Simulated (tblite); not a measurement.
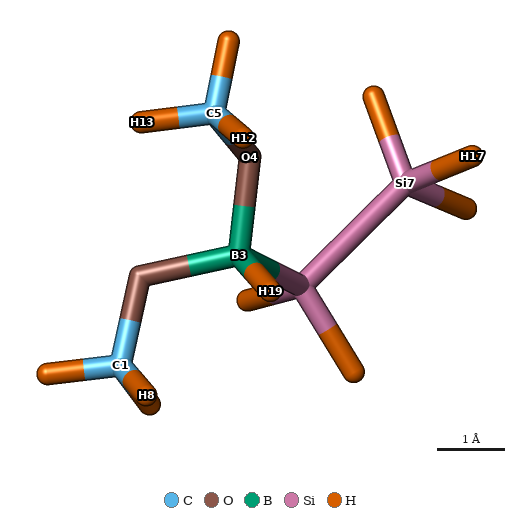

The structure as given in the input (stick view, seen at a tilt; atoms are numbered from 1 in the order of the input). Bond lengths as drawn: B–H 1.24 Å, B–O 1.49 to 1.52 Å, B–Si 1.99 Å, C–H 1.10 to 1.11 Å, C–O 1.37 to 1.38 Å, H–Si 1.47 to 1.51 Å and Si–Si 2.30 Å.

**Run report: C₂H₁₂BO₂Si₂ (charge −1), frequency calculation**

- system: C₂H₁₂BO₂Si₂, charge −1, SMILES CO[BH-](OC)[SiH2][SiH3]
- method: GFN2-xTB harmonic vibrations, gas phase (tblite 0.8.0)

The input
```
{"job": {"kind": "ir", "xc": "GFN2-xTB", "basis": "xTB"}, "charge": -1, "multiplicity": 1}
C     -2.783258    -0.157987     0.584191
O     -1.748799     0.565878     0.054400
B     -0.391589     0.251953     0.655622
O      0.607841     1.209894     0.115250
C      0.406034     2.544942     0.400069
Si     0.321152    -1.494598     0.022852
Si     2.573459    -1.491993    -0.453594
H     -2.878241    -0.014181     1.677415
H     -2.659573    -1.245920     0.416704
H     -3.722053     0.159352     0.109682
H      1.225275     3.126058    -0.044372
H      0.394721     2.731655     1.488811
H     -0.547866     2.910238    -0.007155
H      0.201784    -2.730890     0.878785
H     -0.260932    -2.117251    -1.210227
H      3.228154    -2.799738    -0.700692
H      3.462176    -0.969174     0.600725
H      3.036094    -0.759130    -1.644821
H     -0.480967     0.348072     1.889414
```

The first line tells a small driver script what to run in tblite; the rest is the geometry in Å.

Command:
```bash
OMP_NUM_THREADS=1 python <driver script> task.json out
```

What the program printed
```
mode    cm-1     km/mol
  1       8.0      0.26
  2      36.6      0.05
  3      40.7      0.18
  4      81.6      3.11
  5      94.3      4.00
  6     128.4      1.12
  7     153.8      0.88
  8     174.1      4.09
  9     213.8      3.80
 10     271.7     11.30
 11     314.9      6.20
 12     361.2     45.89
 13     405.5      9.06
 14     413.9      8.88
 15     438.8      3.74
 16     485.9      5.78
 17     613.7      1.28
 18     663.9    437.98
 19     689.6    244.20
 20     757.1     68.31
 21     808.3     56.17
 22     833.2    511.49
 23     874.2    157.60
 24     906.3    130.81
 25     917.6    298.67
 26    1060.6    209.69
 27    1078.2    205.73
 28    1098.4    154.54
 29    1121.9     69.72
 30    1148.3     12.22
 31    1156.0     12.03
 32    1176.2     23.67
 33    1181.2     43.69
 34    1412.4     25.34
 35    1429.2     11.32
 36    1489.6      1.57
 37    1493.1      2.18
 38    1518.7      0.30
 39    1523.9      2.81
 40    1841.3    573.51
 41    1924.0    419.14
 42    1980.9    472.34
 43    2052.1    547.24
 44    2124.1    571.48
 45    2152.0    197.09
 46    2735.9    146.30
 47    2787.3     66.57
 48    2789.7    193.90
 49    2858.4     99.55
 50    2881.5    162.61
 51    2890.9    129.50
ZPE 344.481  H(298)-E 380.525  G(298)-E 243.559 kJ/mol  S 459.38 J/(mol K)
```

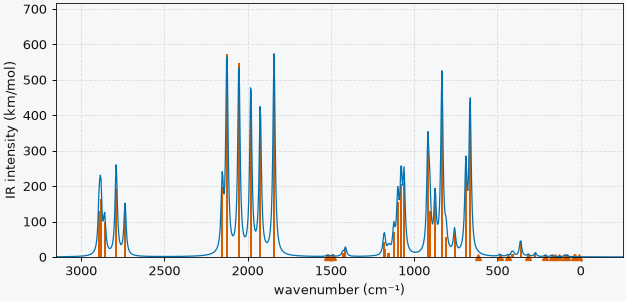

Harmonic infrared spectrum, unscaled: sticks (degenerate modes added up, dark ones marked on the axis) with a Lorentzian envelope of 16 cm⁻¹ full width, scaled to the tallest stick. 51 modes from 8 to 2891 cm⁻¹, none imaginary. The strongest line is at 1841 cm⁻¹ (574 km/mol).

Key numbers

```csv
quantity,value
outcome,converged
total energy,−638.5439 eV
zero-point energy,82.3330 kcal/mol
hardware,"1 CPU thread, shared host"
wall time,0.85 s
peak memory,0.44 GiB
```

Hardware used: one thread of Arm Neoverse V1. The machine was shared with other jobs.
